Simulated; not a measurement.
# Mo/GaN/TaN: conductance against the thickness of the layer, part 9 of 10

Aim: the conductance of Mo/GaN/TaN junctions as the barrier thickens. The lower electrode is Mo bcc(001), the upper one TaN rock salt(001); the barrier is GaN zinc blende(001) (Ga and Ga faces). In the first transport cell, after relaxation, the nearest pair of electrode and barrier is Mo–Ga at 2.81 Å, at a slant, at the lower face and Ta–Ga at 2.73 Å, at a slant, at the upper one. All share a net of side 3.217 Å, which strains the lower electrode by +2.1 %, the upper one by +2.9 % and the barrier by +0.0 %, against typed lattice constants near PBE's. The first steps treat the bulk electrodes alone.

PBE DFT, plane waves, PAW files (the session's first sound run).

So far, transmission at the Fermi level (a spin, zone mean): step 5 (the open system: T(E)) 0.00105; step 6 (40 atoms, atomic planes in the barrier 5, gap between the …) 0.0345; step 7 (42 atoms, atomic planes in the barrier 7, gap between the …) 0.00556; step 9 (46 atoms, atomic planes in the barrier 11, gap between the …) 3.2e-4.

### Step 12. Conductance, 54 atoms

Level of this step: PBE DFT, plane waves, PAW files; ballistic transmission by layer matching between semi-infinite leads.

System of this step: Mo/GaN/TaN. The cell holds 54 atoms: 11 Mo, 10 Ga, 21 N and 12 Ta. Its edges and angles: a = 3.217 Å, b = 3.217 Å, c = 78.346 Å, α = 90.0°, β = 90.0°, γ = 90.0°. Regions: left electrode, 11 atoms (11 Mo); barrier, 19 atoms (10 Ga and 9 N); right electrode, 24 atoms (12 N and 12 Ta). Vacuum lies along c.

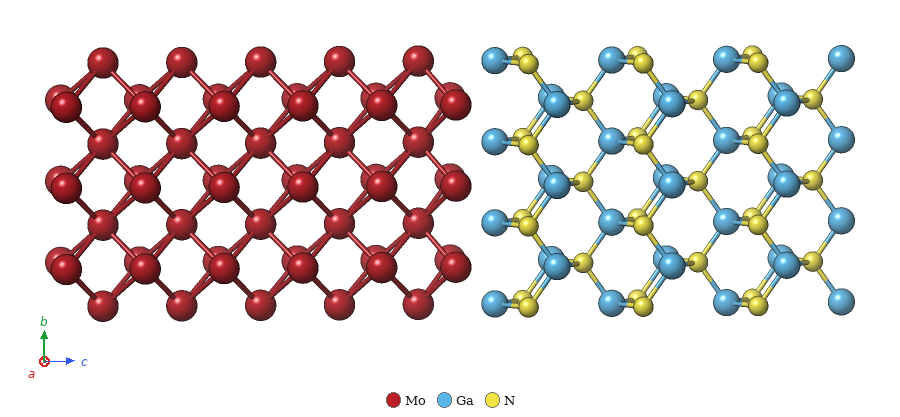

The cell of this step (molybdenum red, gallium blue, nitrogen yellow, tantalum grey). Drawn is a stretch of 31 Å of the 64 Å that the atoms span along c, seen along the normal of the bc plane, with neighbouring cells across it.

Barrier layers are added or taken out in the middle, and the relaxed faces stay.

Input file input.yaml:

```yaml
crystal:
  lattice:
    - [3.217, 0.0, 0.0]
    - [0.0, 3.217, 0.0]
    - [0.0, 0.0, 78.3455654532]
  atoms:
    - { symbol: Mo, position: [0.03145481, 0.67857205, 0.0893477501] }
    - { symbol: Mo, position: [0.53145481, 0.17857205, 0.1092799802] }
    - { symbol: Mo, position: [0.03145481, 0.67857205, 0.1292122103] }
    - { symbol: Mo, position: [0.53145481, 0.17857205, 0.1491444404] }
    - { symbol: Mo, position: [0.03145481, 0.67857205, 0.1690766705] }
    - { symbol: Mo, position: [0.53145481, 0.17857205, 0.1890089006] }
    - { symbol: Mo, position: [0.03145481, 0.67857205, 0.2089411307] }
    - { symbol: Mo, position: [0.53145481, 0.17857205, 0.2288733608] }
    - { symbol: Mo, position: [0.03145481, 0.67857205, 0.2488055909] }
    - { symbol: Mo, position: [0.53145481, 0.17857205, 0.268737821] }
    - { symbol: Mo, position: [0.03154349, 0.67832589, 0.2862900982] }
    - { symbol: Ga, position: [0.53188234, 0.17795848, 0.3074463704] }
    - { symbol: "N", position: [0.03199695, 0.17731485, 0.3230294955] }
    - { symbol: Ga, position: [0.03226836, 0.67726766, 0.3374892567] }
    - { symbol: "N", position: [0.53236156, 0.67692438, 0.352077105] }
    - { symbol: Ga, position: [0.53227641, 0.17684642, 0.3665481162] }
    - { symbol: "N", position: [0.03236156, 0.17692438, 0.3811015738] }
    - { symbol: Ga, position: [0.03227641, 0.67684642, 0.3955725851] }
    - { symbol: "N", position: [0.53236156, 0.67692438, 0.4101260426] }
    - { symbol: Ga, position: [0.53227641, 0.17684642, 0.4245970539] }
    - { symbol: "N", position: [0.03236156, 0.17692438, 0.4391505115] }
    - { symbol: Ga, position: [0.03227641, 0.67684642, 0.4536215227] }
    - { symbol: "N", position: [0.53236156, 0.67692438, 0.4681749803] }
    - { symbol: Ga, position: [0.53227641, 0.17684642, 0.4826459915] }
    - { symbol: "N", position: [0.03236156, 0.17692438, 0.4971994491] }
    - { symbol: Ga, position: [0.03227641, 0.67684642, 0.5116704603] }
    - { symbol: "N", position: [0.53261228, 0.67650631, 0.5262239179] }
    - { symbol: Ga, position: [0.52906163, 0.17636645, 0.5406885569] }
    - { symbol: "N", position: [0.0341895, 0.17582422, 0.5553248911] }
    - { symbol: Ga, position: [0.96025855, 0.67505346, 0.5701476708] }
    - { symbol: "N", position: [0.23891474, 0.18617268, 0.6030853402] }
    - { symbol: Ta, position: [0.73660487, 0.68515706, 0.6037528193] }
    - { symbol: "N", position: [0.67818251, 0.73889152, 0.6315060258] }
    - { symbol: Ta, position: [0.17818251, 0.23889152, 0.6315060258] }
    - { symbol: "N", position: [0.17818251, 0.23889152, 0.6594206482] }
    - { symbol: Ta, position: [0.67818251, 0.73889152, 0.6594206482] }
    - { symbol: "N", position: [0.67818251, 0.73889152, 0.6873352706] }
    - { symbol: Ta, position: [0.17818251, 0.23889152, 0.6873352706] }
    - { symbol: "N", position: [0.17818251, 0.23889152, 0.715249893] }
    - { symbol: Ta, position: [0.67818251, 0.73889152, 0.715249893] }
    - { symbol: "N", position: [0.67818251, 0.73889152, 0.7431645154] }
    - { symbol: Ta, position: [0.17818251, 0.23889152, 0.7431645154] }
    - { symbol: "N", position: [0.17818251, 0.23889152, 0.7710791378] }
    - { symbol: Ta, position: [0.67818251, 0.73889152, 0.7710791378] }
    - { symbol: "N", position: [0.67818251, 0.73889152, 0.7989937603] }
    - { symbol: Ta, position: [0.17818251, 0.23889152, 0.7989937603] }
    - { symbol: "N", position: [0.17818251, 0.23889152, 0.8269083827] }
    - { symbol: Ta, position: [0.67818251, 0.73889152, 0.8269083827] }
    - { symbol: "N", position: [0.67818251, 0.73889152, 0.8548230051] }
    - { symbol: Ta, position: [0.17818251, 0.23889152, 0.8548230051] }
    - { symbol: "N", position: [0.17818251, 0.23889152, 0.8827376275] }
    - { symbol: Ta, position: [0.67818251, 0.73889152, 0.8827376275] }
    - { symbol: "N", position: [0.67818251, 0.73889152, 0.9106522499] }
    - { symbol: Ta, position: [0.17818251, 0.23889152, 0.9106522499] }
kpoints:
  mp_grid: { grid: [8, 8, 1] }
scf:
  occupations: { method: fermi_dirac, width: 0.1 }
  max_iter: 150
hamiltonian:
  xc: pbe
output:
  transmission:
    kmesh: [26, 26]
    e_range: [-0.26, 0.27]
    de: 0.0375
    leads: [[4, 5], [42, 44]]
```

Command:

```bash
dft run input.yaml --threads 8 --pin off --max-ram 24576MiB --backend cpu --events-out ev --progress --plain --runs-dir out
```

Numbers of over 12 decimals in the logs are rounded to 6 here.

Output:

```text
Engine: dft, aarch64-unknown-linux-gnu
Pseudopotentials: kind: paw
Pseudopotential: Mo, paw, valence charge 14, recommended cutoff 420 eV (normal), Mo.paw
Pseudopotential: Ga, paw, valence charge 13, recommended cutoff 420 eV (normal), Ga.paw
Pseudopotential: N, paw, valence charge 5, recommended cutoff 420 eV (normal), N.paw
Pseudopotential: Ta, paw, valence charge 13, recommended cutoff 420 eV (normal), Ta.paw
Functional definition: PBE
  parameter kappa = 0.804
  parameter beta = 0.066725
  exchange = pbe_x(kappa = kappa, mu = beta*pi^2/3)
  correlation = pbe_c(beta = beta)
Crystal: 54 atoms, lattice volume = 810.805 Å³
Basis set: ecut = 420 eV, 15877 PW (Γ)
Bands: 327, of which v1, the nominal top of the filled ones, is band 273 counted from 1 (272 counted from 0)
Symmetry: 1 space group operations
Space group: P1 (ITA 1), of the structure as read, at distance tolerance 9.3e-5 Å
k-points: 34 of 64 (time reversal used)
Non-local potential: Mo, projectors of the file, l = 0: 3, l = 1: 2, l = 2: 2, l = 3: 1
Non-local potential: Ga, projectors of the file, l = 0: 2, l = 1: 2, l = 2: 3, l = 3: 1
Non-local potential: N, projectors of the file, l = 0: 2, l = 1: 2, l = 2: 1
Non-local potential: Ta, projectors of the file, l = 0: 3, l = 1: 2, l = 2: 2, l = 3: 1
PAW form: soft (Blöchl's): semilocal exchange-correlation on the pseudo side does not see the compensation charge
PAW one-centre angular grid: Mo, 590 points (default); XC on 64 Gauss nodes
PAW one-centre angular grid: Ga, 590 points (default); XC on 64 Gauss nodes
PAW one-centre angular grid: N, 110 points (default); XC on 64 Gauss nodes
PAW one-centre angular grid: Ta, 590 points (default); XC on 64 Gauss nodes
Initial density: superposition of atomic densities (neutral atoms: chi_scale 0, normalization atom), corrected by the library's trained network
Initial wavefunctions: pseudopotential atomic-orbital guess
Functional: x = pbe(κ = 0.804, μ = 0.219515), c = pbe(β = 0.066725)
SCF iter   1: F=—  HF=-219619.285730 eV  |F-HF|=—  |Δ(HF+E_count)|=         —  Δρ=7.44e-3  dr2=7.64e1  ethr=1.77e-3  ⟨swp⟩=7.9  Hψ=50284  notcnv=0
preconditioner: auto → LDOS  [metal: Δε(μ)=0.007 eV  Ē_g=10.229 eV  σ=0.100 eV  W_gap=0.02  n_scr=226 (ndim 8)  ℏωp=24.8 eV  f_vac=0.140  D(μ)=22.00/eV (n_scr^D=162)  β→1.0]
SCF iter   2: F=—  HF=-219619.105707 eV  |F-HF|=—  |Δ(HF+E_count)|=   1.80e-1  Δρ=2.98e-3  dr2=1.16e0  ethr=1.77e-3  ⟨swp⟩=1.4  Hψ=12846  notcnv=0  defer=19
SCF iter   3: F=—  HF=-219619.106606 eV  |F-HF|=—  |Δ(HF+E_count)|=   8.98e-4  Δρ=2.30e-3  dr2=1.58e-1  ethr=2.14e-4  ⟨swp⟩=2.3  Hψ=18458  notcnv=0  defer=25
SCF iter   4: F=—  HF=-219619.091955 eV  |F-HF|=—  |Δ(HF+E_count)|=   1.47e-2  Δρ=7.81e-4  dr2=3.94e-2  ethr=2.90e-5  ⟨swp⟩=2.4  Hψ=19413  notcnv=0  defer=16
SCF iter   5: F=—  HF=-219619.088604 eV  |F-HF|=—  |Δ(HF+E_count)|=   3.35e-3  Δρ=2.57e-4  dr2=9.68e-3  ethr=7.24e-6  ⟨swp⟩=2.3  Hψ=15222  notcnv=0  defer=14
SCF iter   6: F=—  HF=-219619.088549 eV  |F-HF|=—  |Δ(HF+E_count)|=   5.50e-5  Δρ=1.19e-4  dr2=2.59e-3  ethr=1.78e-6  ⟨swp⟩=2.0  Hψ=13718  notcnv=0  defer=14
SCF iter   7: F=—  HF=-219619.088530 eV  |F-HF|=—  |Δ(HF+E_count)|=   1.83e-5  Δρ=5.21e-5  dr2=5.34e-4  ethr=4.74e-7  ⟨swp⟩=2.0  Hψ=13710  notcnv=0  defer=14
SCF iter   8: F=—  HF=-219619.088535 eV  |F-HF|=—  |Δ(HF+E_count)|=   4.45e-6  Δρ=2.42e-5  dr2=5.09e-5  ethr=9.80e-8  ⟨swp⟩=2.0  Hψ=13983  notcnv=0  defer=14
SCF iter   9: F=—  HF=-219619.089574 eV  |F-HF|=—  |Δ(HF+E_count)|=   1.04e-3  Δρ=1.14e-5  dr2=6.23e-6  ethr=9.33e-9  ⟨swp⟩=2.7  Hψ=15234  notcnv=0  defer=15
SCF iter  10: F=—  HF=-219619.089574 eV  |F-HF|=—  |Δ(HF+E_count)|=   9.68e-8  Δρ=6.24e-6  dr2=2.47e-6  ethr=1.14e-9  ⟨swp⟩=2.9  Hψ=15867  notcnv=0  defer=15
SCF iter  11: F=—  HF=-219619.089574 eV  |F-HF|=—  |Δ(HF+E_count)|=   1.59e-7  Δρ=4.26e-6  dr2=1.21e-6  ethr=4.53e-10  ⟨swp⟩=2.2  Hψ=14241  notcnv=0  defer=15
SCF iter  12: F=—  HF=-219619.089574 eV  |F-HF|=—  |Δ(HF+E_count)|=   2.67e-8  Δρ=1.99e-6  dr2=3.67e-7  ethr=2.21e-10  ⟨swp⟩=2.1  Hψ=14039  notcnv=0  defer=15
SCF iter  13: F=-219619.089574 eV  HF=-219619.089574 eV  |F-HF|=4.24e-8  |Δ(HF+E_count)|=  2.91e-11  Δρ=1.13e-6  dr2=5.74e-8  ethr=1.83e-11  ⟨swp⟩=7.2  Hψ=30516  notcnv=0
SCF 1 converged in 13 iterations: F = -219619.089574 eV  dr2 = 5.74e-8
[...]
WARN: the run was ended behind the SCF: a stop after 1817 completed steps of the transmission. The result of record stands; what else was asked for is given out only as far as it was finished by then, or is formed of that. The run will not end as completed
SCF converged after 13 iterations
Free energy (F): -219619.089574 eV
Harris-Foulkes:  -219619.089574 eV  (|F-HF|=4.24e-8)
Internal energy: -219618.341188 eV  (E = F + TS)
E sigma→0 (E₀):  -219618.715381 eV
Entropy (-TS):   -0.748387 eV (-13.859 meV/atom)
Fermi energy:    13.601893 eV
--- Per-component energies (eV) ---
  E_band       = -3552.108574
  E_kinetic    = 13113.335119
  E_local      = -715413.514954  (includes V_loc(G=0)·N_el)
  E_nonlocal   = 6970.664843
  E_hartree    = 353209.182562
  E_xc         = -6578.027694
  E_vxc        = -7135.300763  (∫ρ·V_xc dr)
  E_paw        = -158563.902478  (= ΣΔE_a)
  E_vpaw       = -7505.617464  (= ΣTr[D̂ρ^β])
  E_aug_tail   = 0.003312  (compensation charges beyond the density's cutoff)
  E_ewald      = 287643.918103
  E_smearing   = -0.748387  (= −TS)
  E_closure    = 0.000000  (closes the sum)
  Σ components = -219619.089574   (vs F -219619.089574, Δ=0.00e0)
--- Band table (eV; the first three rows and the last of 34) ---
  k-point 0: bands = [... 269 lower, 12.5609, 12.5634, 12.6729, 12.8176, 12.8188, 12.8395, 12.9170, 12.9562, ... 50 higher]
  k-point 1: bands = [... 269 lower, 12.4943, 12.7378, 12.7895, 12.8088, 12.8680, 13.0042, 13.0374, 13.1128, ... 50 higher]
  k-point 2: bands = [... 269 lower, 12.9129, 12.9368, 13.0969, 13.1213, 13.1766, 13.2916, 13.3806, 13.4866, ... 50 higher]
  k-point 33: bands = [... 269 lower, 13.8255, 14.0718, 14.1367, 14.4603, 14.4734, 14.5657, 14.9003, 14.9453, ... 50 higher]
Error: SIGTERM received: cancelled by the caller after 1817 completed steps of the transmission, in an analysis behind the self-consistent cycle: that cycle's result was reported, and what else the deck asks for behind it is given out only as far as it was finished by then, or is formed of that: a resume of the run directory makes the rest
```

Wall time 10 min (8 threads of Arm Neoverse V1, shared host); peak memory 12 GiB.

The run was cut off at the time limit after its SCF cycle had converged; no result of it is taken.

The program's message: “Error: SIGTERM received: cancelled by the caller after 1817 completed steps of the transmission, in an analysis behind the self-consistent cycle: that cycle's result was reported, and what else the de …”

(Continued in part 10 of 10.)

[Logs are printed without paths, hosts, clocks, repeated set-up lines and the standing remarks that a program may print on its own settings, such as how far it seeks lower states.]

[Hosts, paths, dates, database ids (printed as entryN), source tags and the programs' standing remarks are cut or masked in the printed files.]
